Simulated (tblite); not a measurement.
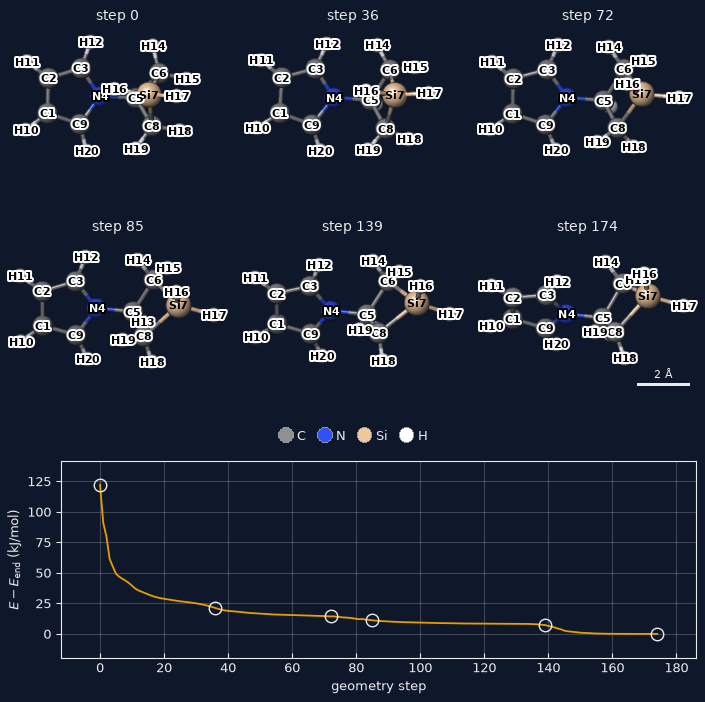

Frames of a relaxation of C7H11NSi, marked on the history of the run. A ball-and-stick model, seen face on.

The calculation used tblite 0.8.0, GFN2-xTB geometry optimisation, gas phase. 

### What happens along the run?

The atom that moves furthest after the best rigid fit is H16 (2.60 Å). By element the largest moves are H 2.60 Å, Si 1.21 Å, C 1.12 Å, N 0.31 Å. Some distances before and after: N4–Si7 2.719 → 3.648 Å, C6–Si7 1.850 → 1.911 Å, C5–C6 1.492 → 1.549 Å, Si7–C8 1.873 → 1.911 Å. Among the angles between lasting bonds that change: C6–C5–C8 87.5° → 99.8°, H18–C8–H19 116.9° → 107.1°, Si7–C8–H18 108.8° → 118.4°. Among other motions, torsion angles change about N4–C5 by about 85°, C5–C6 by about 60°, C5–C8 by about 55°. After 174 geometry steps the energy has fallen by 122.3 kJ/mol. From step 0 to 36: H16 moves most (0.84 Å), energy −101.0 kJ/mol. From step 36 to 72: H16 moves most (1.07 Å), energy −6.97 kJ/mol. From step 72 to 85: H atoms move most (0.70 Å), energy −3.14 kJ/mol. From step 85 to 139: H12 moves most (0.67 Å), energy −3.99 kJ/mol. From step 139 to 174: H12 moves most (0.76 Å), energy −7.20 kJ/mol.

| step | E − E(0), kJ/mol |
| --- | --- |
| 0 | 0.00 |
| 1 | -31.09 |
| 2 | -42.64 |
| 3 | -60.84 |
| 4 | -67.23 |
| 5 | -73.07 |
| 6 | -75.43 |
| 7 | -77.17 |
| 8 | -78.73 |
| 9 | -80.59 |
| 10 | -82.89 |
| 19 | -93.08 |
| 27 | -96.14 |
| 36 | -101.01 |
| 45 | -104.69 |
| 53 | -106.13 |
| 62 | -106.96 |
| 70 | -107.68 |
| 79 | -109.56 |
| 88 | -111.82 |
| 96 | -112.72 |
| 105 | -113.34 |
| 114 | -113.77 |
| 122 | -113.86 |
| 131 | -113.99 |
| 139 | -115.11 |
| 148 | -120.76 |
| 157 | -122.09 |
| 165 | -122.27 |
| 174 | -122.32 |

Cost: the GFN2-xTB geometry optimisation behind this (20 atoms in its input) took 2.5 s of wall time on one thread of Arm Neoverse N1, with a peak memory of 0.18 GiB. The host was shared, so the time is rough.
